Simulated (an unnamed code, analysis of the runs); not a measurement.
# Transmission past a defect: (2,2) C nanotube, divacancy of C and C, part 5 of 5

Wanted: the relaxed defect and the transmission past it, beside the channels of the perfect wire.

unnamed code; DFT PBE, plane waves, PAW; relaxation of a wire's period (the session's first sound run).

So far. Step 4 (Relaxation of the scattering region): The largest force component on a free atom ends at 0.043 eV/Å, under the limit of 0.07.  2 atoms of the wire itself, hydrogen apart, moved by over 0.45 Å, up to 0.76 Å. Step 5 (The open system): The transmission at the computed energy nearest the Fermi level is 0.584, with 2 channels a spin open in the lead. The lead's Hamiltonian steps by 33.6 meV, which the program calls too much for a lead.

## (6) Conductance and thermopower from T(E) (continued)

The two levels move by half the bias each and T(E) is held rigid. Table of current from the zero-bias T(E) by bias:

| bias (V) | current from the zero-bias T(E) (μA) |
| --- | --- |
| 0.000 | 0 |
| 0.100 | 4.41 |
| 0.200 | 8.10 |
| 0.300 | 10.7 |
| 0.400 | 12.8 |
| 0.500 | 15.7 |
| 0.600 | 19.9 |
| 0.700 | 25.2 |
| 0.800 | 30.2 |
| 0.900 | 34.1 |
| 1.000 | 37.3 |
| 1.100 | 40.1 |
| 1.200 | 42.6 |
| 1.300 | 44.9 |
| 1.400 | 47.0 |
| 1.500 | 48.9 |
| 1.600 | 50.8 |
| 1.700 | 52.6 |
| 1.800 | 54.2 |
| 1.900 | 55.8 |
| 2.000 | 57.3 |

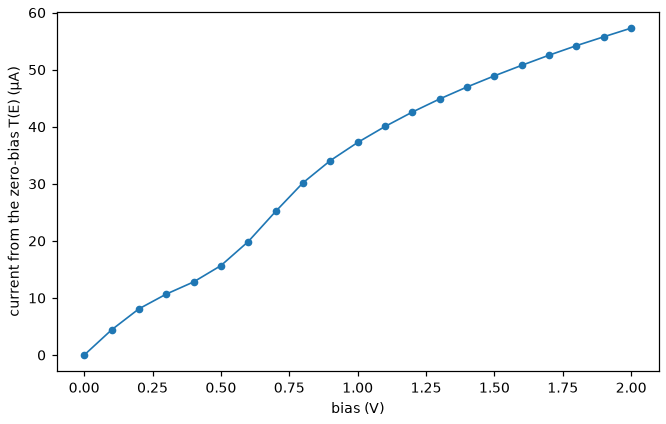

Current from the zero-bias T(E), plotted against bias.

By hand, Mott's formula: S = −(π²k²T/3e) d ln T/dE, and π²k²T/3e = 7.33 μV/K × eV at 300 K. The computed T is 0.682 at -0.050 eV and 0.604 at +0.050 eV, so d ln T/dE ≈ -1.21 per eV and S ≈ 8.84 μV/K, against 14.1 from the integrals. The two differ since ln T is not straight over the thermal window.

The thermopower is 14.1 μV/K. The Lorenz ratio is 0.80, where the Wiedemann-Franz law gives 1. Moving the level by up to 0.1 eV either way gives -30 to 81 μV/K.

## (7) Bands of the perfect wire

This step: DFT PBE, plane waves, PAW; channels and complex bands of a perfect wire; changed: crystal.lattice = [[6.6584, -0.0, 0.0], [-0.0, 6.6584, 0.0], [0.0, 0.0, 1.80764952]], scf.max_iter = 80 (unnamed code).

System of this step: (2,2) C nanotube. The cell holds 8 atoms: 8 C. Cell: a = 6.658 Å, b = 6.658 Å, c = 1.808 Å, α = 90.0°, β = 90.0°, γ = 90.0°. Vacuum lies along a and b. The structure's axis is c.

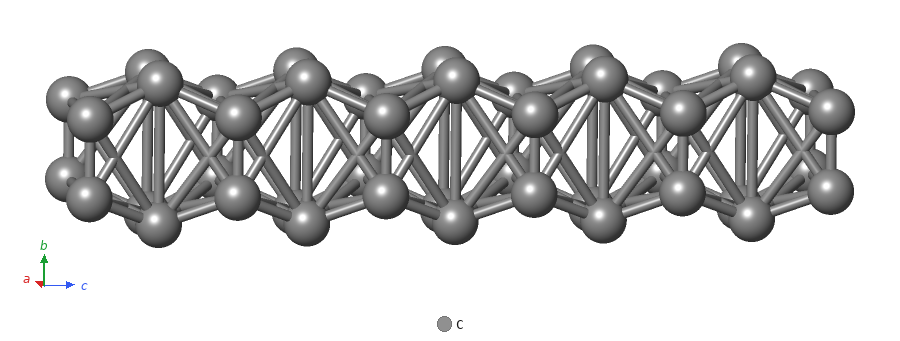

The cell of this step (carbon grey). 1×1×5 cells are drawn. Some periodic images of atoms are drawn too.

The input of the run on the perfect lead is made doubtful on purpose.

input.yaml

```yaml
crystal:
  lattice:
    - [6.6584, 0.0, 0.0]
    - [0.0, 6.6584, 0.0]
    - [0.0, 0.0, 1.80764952]
  atoms:
    - { symbol: C, position: [0.623207161, 0.582076958, 0.0] }
    - { symbol: C, position: [0.634051142, 0.436873265, 0.0] }
    - { symbol: C, position: [0.417923042, 0.623207161, 0.5] }
    - { symbol: C, position: [0.563126735, 0.634051142, 0.5] }
    - { symbol: C, position: [0.436873265, 0.365948858, 0.5] }
    - { symbol: C, position: [0.582076958, 0.376792839, 0.5] }
    - { symbol: C, position: [0.365948858, 0.563126735, 0.0] }
    - { symbol: C, position: [0.376792839, 0.417923042, 0.0] }
kpoints:
  mp_grid: { grid: [1, 1, 31] }
scf:
  occupations: { method: fermi_dirac, width: 0.05 }
  max_iter: 80
hamiltonian:
  xc: pbe
output:
  transmission:
    e_range: [-1.5, 1.5]
    de: 0.05
    kmesh: [1, 1]
    reduced_basis: true
    leads: [[0, 0]]
basis:
  ecutwfc: "340 eV"
```

Run with:

```sh
$ dft run input.yaml --threads 8 --pin off --max-ram 16384MiB --backend cpu --events-out ev --progress --plain --runs-dir out
```

Numbers of over 12 decimals in the logs are rounded to 6 here.

Log:

```text
[...]
Crystal: 8 atoms, lattice volume = 80.141 Å³
Basis set: ecut = 340 eV, 1161 PW (Γ)
Bands: 24, of which v1, the nominal top of the filled ones, is band 16 counted from 1 (15 counted from 0)
Symmetry: 8 space group operations
[...]
k-points: 16 of 31
[...]
SCF iter   1: F=—  HF=-1894.754961 eV  |F-HF|=—  |Δ(HF+E_count)|=         —  Δρ=1.30e-1  dr2=8.09e0  ethr=1.77e-3  ⟨swp⟩=8.0  Hψ=2653  notcnv=0  defer=10
[...]
SCF iter   9: F=-1891.935363 eV  HF=-1891.935363 eV  |F-HF|=7.55e-9  |Δ(HF+E_count)|=   5.55e-6  Δρ=2.58e-6  dr2=5.93e-9  ethr=3.13e-10  ⟨swp⟩=10.1  Hψ=2140  notcnv=0
SCF 1 converged in 9 iterations: F = -1891.935363 eV  dr2 = 5.93e-9
[...]
transmission: 3 of 3 steps passed
SCF converged after 9 iterations
Free energy (F): -1891.935363 eV
[...]
Internal energy: -1891.935284 eV  (E = F + TS)
E sigma→0 (E₀):  -1891.935323 eV
Entropy (-TS):   -0.000079 eV (-0.010 meV/atom)
Fermi energy:    6.449461 eV
[...]
--- Band table (eV; the first three rows and the last of 16) ---
  k-point 0: bands = [... 12 lower, -2.1819, 1.1761, 4.9139, 5.8116, 6.8107, 8.0097, 9.8256, 9.8256, ... 4 higher]
  k-point 1: bands = [... 12 lower, -2.1374, 1.1351, 4.7615, 5.8317, 6.8573, 8.0297, 9.8692, 9.8692, ... 4 higher]
  k-point 2: bands = [... 12 lower, -2.0669, 1.0111, 4.3267, 5.8880, 6.9974, 8.0898, 9.9968, 9.9968, ... 4 higher]
  k-point 15: bands = [... 12 lower, -2.4522, -1.5504, 2.4620, 2.4620, 7.3606, 7.3606, 12.6728, 13.2042, ... 4 higher]
--- Transmission ---
  basis      : 317 plane waves across, 3 finite elements along
  points     : 1, standing for a mesh of 1 x 1
[...]
crystal 0  : C8, at the sites [0, 0], period 1.8076 Å: whole cells are its period
[...]
channels       : 0.000000e0 a spin
[...]
slowest decay  : 0.1949 /Å at (0.0000, 0.0000)
```

Elapsed: 9.5 s, on 8 threads of Arm Neoverse V2, shared host; peak memory 1.7 GiB; 72 s of CPU time.

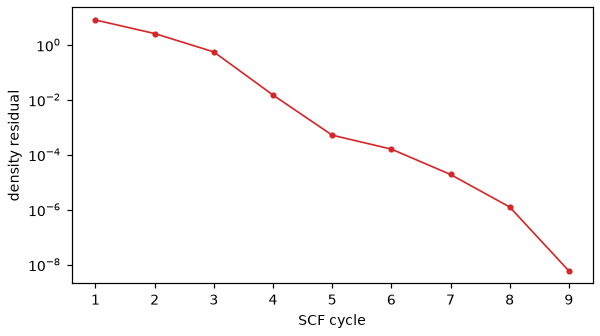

Residual by cycle in this run.

The run finished. A setting was moved off its sound value on purpose, so it serves as a test and not as the result.

The fault put into the input: a lattice far too small (crystal.lattice).

Side by side:

| quantity | this run | sound run | difference |
| --- | --- | --- | --- |
| energy at zero smearing (eV) | -1891.9 | -1998.7 | 107 |
| channels at the energy nearest the Fermi level, one spin | 0 | 2 | -2 |
| band gap (eV) | 0.764 | 0 | 0.764 |

The two runs differ clearly in the channels at the energy nearest the Fermi level, one spin: 0 against 2.

## (8) What came out

```
conductance, divacancy of C and C : 0.583 G₀
thermopower, divacancy of C and C : 14.1 μV/K
```

In words: Summed over the computed window, 21 % of the lead's open channels pass the defect; the conductance at 300 K is 0.583 G₀. The energy step of 0.05 eV was too wide for the program's own thermal average, so the values at 300 K come from a linear interpolation of T(E) and are rough where T(E) is steep. Transport is coherent and elastic here: the atoms are frozen, so scattering by vibrations plays no part. With divacancy of C and C several atoms of the wire itself moved far in the relaxation, so the changed stretch between the held leads may scatter as well as the defect. The free region is short: held atoms still bear up to 1.0 eV/Å after a relaxation. In 1 run the program finds the step of the lead's Hamiltonian too large, so longer leads may change the transmission. A cutoff under the files' recommended one was taken to save time; its effect on T(E) was not tested here.

[Logs are printed without paths, hosts, clocks, repeated set-up lines and the standing remarks that a program may print on its own settings, such as how far it seeks lower states.]

[Hosts, paths, dates, database ids (printed as entryN), source tags and the programs' standing remarks are cut or masked in the printed files.]
